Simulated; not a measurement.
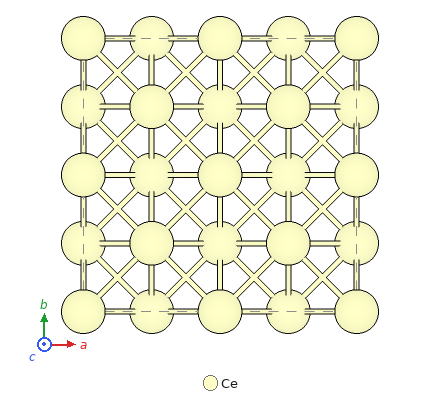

Ce (Fm-3m, No. 225): the input geometry of an electronic-structure calculation (not necessarily at equilibrium).

```cif
data_structure
_symmetry_space_group_name_H-M 'Fm-3m'
_symmetry_Int_Tables_number 225
_cell_length_a 4.5841
_cell_length_b 4.5841
_cell_length_c 4.5841
_cell_angle_alpha 90.000
_cell_angle_beta 90.000
_cell_angle_gamma 90.000
_cell_volume 96.33
loop_
_atom_site_label
_atom_site_type_symbol
_atom_site_symmetry_multiplicity
_atom_site_Wyckoff_symbol
_atom_site_fract_x
_atom_site_fract_y
_atom_site_fract_z
_atom_site_occupancy
Ce1 Ce 4 a 0.00000 0.00000 0.00000 1
```

### What will a HAADF-like image along [001] show? Simulated incoherent Z contrast: every atom adds Z^1.8 spread by a probe of 1.30 Å full width; channelling and multiple scattering are left out. The probe carries 15 % of its weight in a tail 2.5 times as wide. Shot noise and a slight drift were added.

The columns repeat on a square net with a repeat of 2.29 Å (plane group p4mm). All columns are alike (Ce). The shortest distance between visible columns is 2.29 Å in projection. Along the beam the structure repeats every 4.58 Å (by the cell; the image doesn't show it).

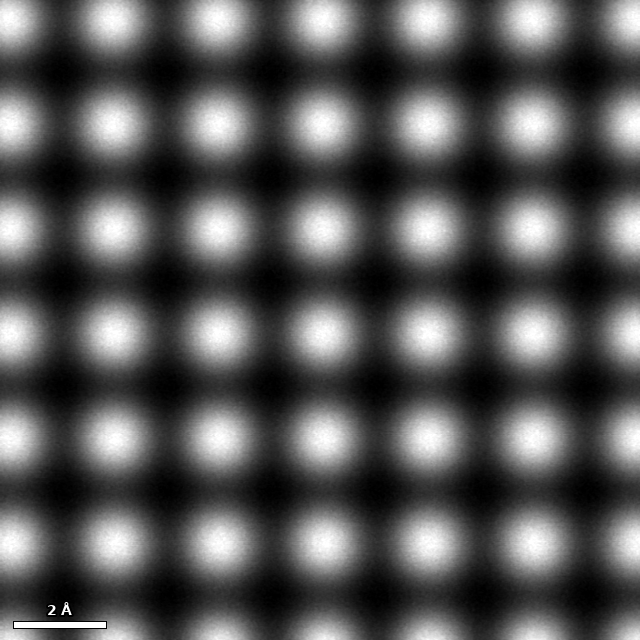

The simulated image.

Cost: the calculation behind this needed 11 s on 4 threads (processor not recorded). The program was a development build.
